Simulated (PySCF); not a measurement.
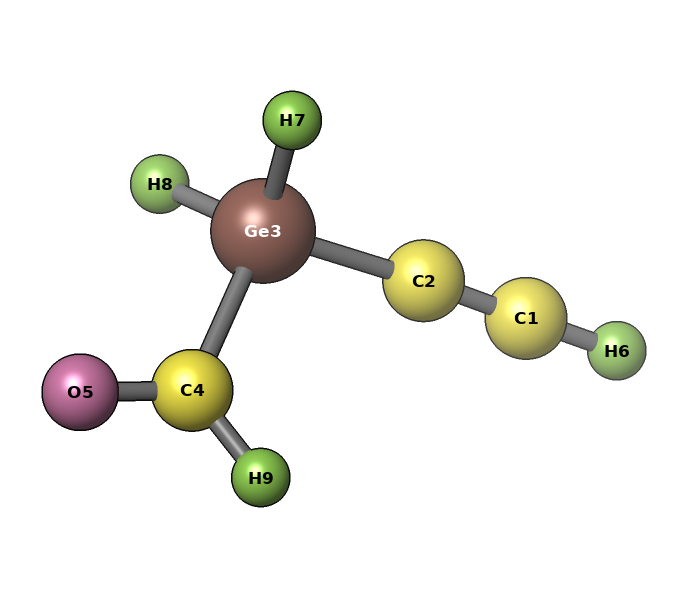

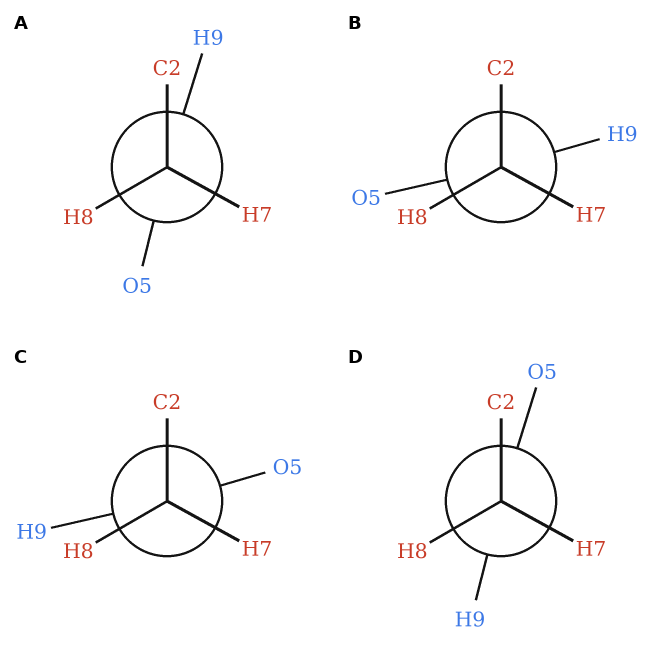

Atoms fade into the background with distance from the viewer. Bonds that would overlap in a projection are set slightly apart. Computed geometry: PBE0-D3(BJ)/def2-SVP optimisation. No frequency run is at hand to confirm it as a minimum.

### Which Newman projection shows the view along Ge3–C4, with Ge3 in front?

A. The torsion angle C2–Ge3–C4–O5 is −166°, antiperiplanar (anti).

Timing: the PBE0-D3(BJ)/def2-SVP geometry optimisation behind this (9 atoms in its input) took 95 s (wall time) on one thread of Arm Neoverse V1, with a peak memory of 0.49 GiB. The host was shared with other jobs.
